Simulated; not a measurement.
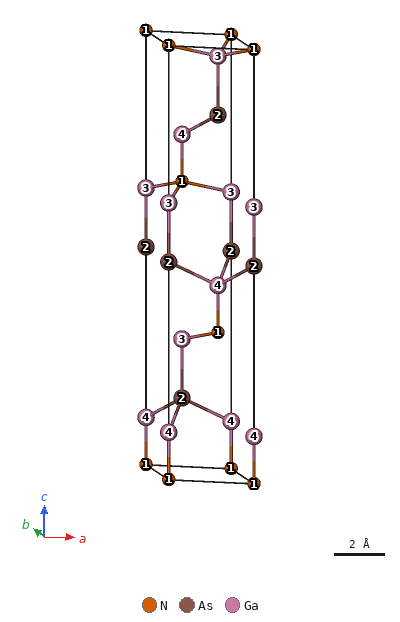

*The structure (ball-and-stick view of the cell 3 times as large as that of the calculation, set on its symmetry axes, seen slightly off an axis; atoms are numbered from 1 in the order of the input).*

Run report: Ga₂AsN, single-point calculation

- system: Ga₂AsN (R3m, 4 atoms in the cell)
- method: DFT, PBEsol, plane waves, PAW

The structure was built on a prototype by a generator; it need not be a known phase. The geometry comes from this level: r2SCAN. Figures and captions count atoms from 1; the log counts them from 0 in places.

### Input file
```yaml
crystal:
  lattice:
    - [1.7964273745, 1.0371678282, 5.9832816445]
    - [-1.7964273745, 1.0371678282, 5.9832816445]
    - [0.0, -2.0743356565, 5.9832816445]
  atoms:
    - { symbol: "N", position: [0.0008591724, 0.0008591724, 0.0008591724] }
    - { symbol: As, position: [0.5019512133, 0.5019512133, 0.5019512133] }
    - { symbol: Ga, position: [0.6378321106, 0.6378321106, 0.6378321106] }
    - { symbol: Ga, position: [0.1093575037, 0.1093575037, 0.1093575037] }
kpoints:
  mp_grid: { grid: [6, 6, 6] }
hamiltonian:
  xc: pbesol
scf:
  occupations: { method: fermi_dirac, width: 0.02 }
  n_extra_bands: 5000
output:
  forces: true
  stress: true
  eigenvalues: true
```

Run as:
```bash
dft run input.yaml --threads 4 --pin off --max-ram 3686MiB --backend cpu --events-out ev --progress --plain --runs-dir out
```

### What the program printed
```
Error: inconsistent input (scf.n_extra_bands, basis.ecutwfc, kpoints): n_bands = 5023 exceeds the smallest per-k basis n_pw = 1280 (k-point 13, counted from 0 among those solved) — raise basis.ecutwfc or lower scf.n_extra_bands
```

### Outcome

| quantity | value |
| --- | --- |
| outcome | refused by the program |
| space group (tolerance 0.01 Å) | R3m (160) |
| hardware | 4 threads of Arm Neoverse N1, 90 GiB of memory available, shared host |

### Diagnosis

Some settings of this run were drawn to be unusual or wrong. The program refused the input: “inconsistent input (scf.n_extra_bands, basis.ecutwfc, kpoints): n_bands = 5023 exceeds the smallest per-k basis n_pw = 1280 (k-point 13, counted from 0 among those solved) — raise basis.ecutwfc or lower scf.n_extra_bands”

Cost: the run behind this (4 atoms in its input) lasted 0.14 s of wall time on 4 threads of Arm Neoverse N1. The machine was shared with other jobs. The program was a development build.
